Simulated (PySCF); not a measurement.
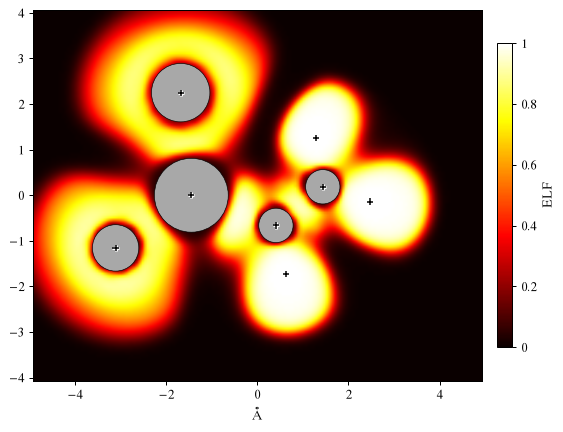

The ELF on a plane through atoms (crosses mark nuclei in the plane; grey discs cover the cores).

Method: CAM-B3LYP/def2-SVPD, SCF density, gas phase (PySCF 2.14.0).

Candidates:
A. C$_{3}$H$_{9}$B$_{2}$Cl
B. C$_{2}$H$_{3}$AlBrCl (SMILES C=[CH][Al]([Cl])[Br])

Q: Which candidate gave the map?

A: Candidate B: C$_{2}$H$_{3}$AlBrCl on the molecular plane, which holds C, Al, Cl, Br and H. C–C (1.33 Å): the ELF peaks at about 0.95 between the atoms; a multiple bond. C–Al (1.97 Å): the ELF peaks at about 0.95 between the atoms: a shared but strongly polarised pair.

Timing: of two timed runs behind this (TDDFT CAM-B3LYP/def2-SVPD; inputs of 8 to 15 atoms), the shorter needed 40 s of wall time and the longer 71 s, on one thread of Arm Neoverse N1. The hosts were shared with other jobs.
